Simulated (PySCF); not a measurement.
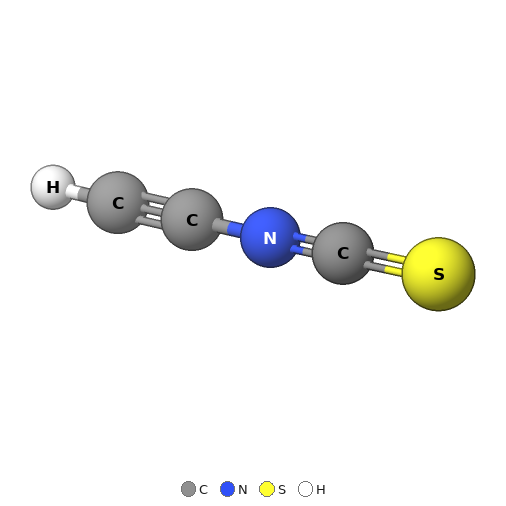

Double and triple bonds are drawn as two and three sticks.

Identify the structure.

The molecule is C3HNS. Its SMILES string is `C#CN=C=S`. It has no ring. Among its groups: alkyne. This geometry has C∞v symmetry. All atoms lie on one line. Coordination: 3 C linear; 1 N linear.

More results for the same structure follow; atom numbers are the same in all pictures, views and colours differ. The geometry was computed by an optimisation with PBE0-D3(BJ)/def2-SVP. No frequency run is at hand to confirm it as a minimum.

Shape

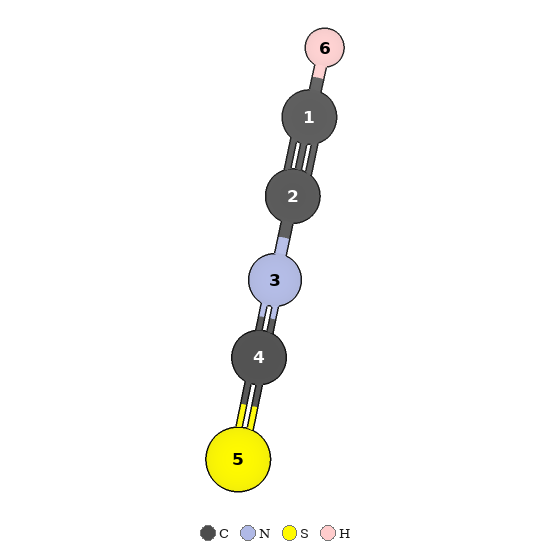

No frequency run is at hand to confirm it as a minimum.

What are the angles C2–C1–H6, C1–C2–N3, C2–N3–C4, N3–C4–S5?

| angle | degrees |
| --- | --- |
| C2–C1–H6 | 179.4 |
| C1–C2–N3 | 179.8 |
| C2–N3–C4 | 179.5 |
| N3–C4–S5 | 179.9 |

Quadrupole coupling

No frequency run is at hand to confirm it as a minimum. Electric field gradients from the ground-state density, PBE0/pcSseg-1 in acetone (IEF-PCM) (PySCF 2.14.0), non-relativistic apart from any core potentials.

Give the largest field-gradient component, the quadrupole coupling constant and the asymmetry for 14N at N3 (Q = 20.44 mb), 33S at S5 (Q = −67.81 mb), 2H at H6 (Q = 2.86 mb).

```csv
atom,V_zz (a.u.),e²qQ/h (MHz),η
N3,0.552,2.65,0.00
S5,1.878,−29.9,0.00
H6,0.338,0.227,0.00
```

NMR shielding

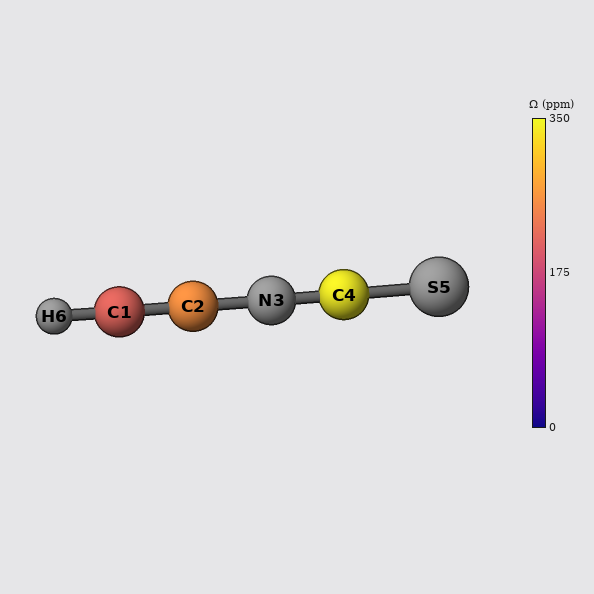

The C atoms are coloured by the span of their shielding tensor. No frequency run is at hand to confirm it as a minimum. Level of theory: GIAO PBE0/pcSseg-1 NMR shielding, non-relativistic, IEF-PCM acetone (PySCF 2.14.0). Principal shieldings σ11 ≤ σ22 ≤ σ33, span Ω = σ33 − σ11, skew κ = 3(σiso − σ22)/Ω.

**Which C atom has the most anisotropic shielding?**

C4, with a span of 340 ppm.

Give the shielding tensors of the C atoms.

```
atom    σ11    σ22    σ33   σiso      Ω     κ
  C1   68.0   68.0  281.3  139.1  213.3  1.00
  C2   30.9   30.9  289.6  117.1  258.7  1.00
  C4  −49.2  −49.2  291.2   64.3  340.4  1.00
```

Shieldings and span in ppm.

Electronic properties

No frequency run is at hand to confirm it as a minimum. Method: B3LYP/def2-SVPD in acetone (IEF-PCM) (PySCF 2.14.0). Excitations: vertical, linear response.

**What is the LUMO energy (Kohn–Sham orbital)?**

−1.60 eV.

**What is the brightest of the 6 lowest singlets?**

6.30 eV.

**What is the mean static polarisability?**

111.1 bohr³.

**Give the dipole moment at this level.**

2.17 D.

Wall-clock times with 6 atoms in the input: PBE0/pcSseg-1 NMR shielding, 22 s; TDDFT B3LYP/def2-SVPD, 24 s; PBE0-D3(BJ)/def2-SVP geometry optimisation, 62 s. They ran on one thread (processor not recorded). Each time covers all that its run computed.
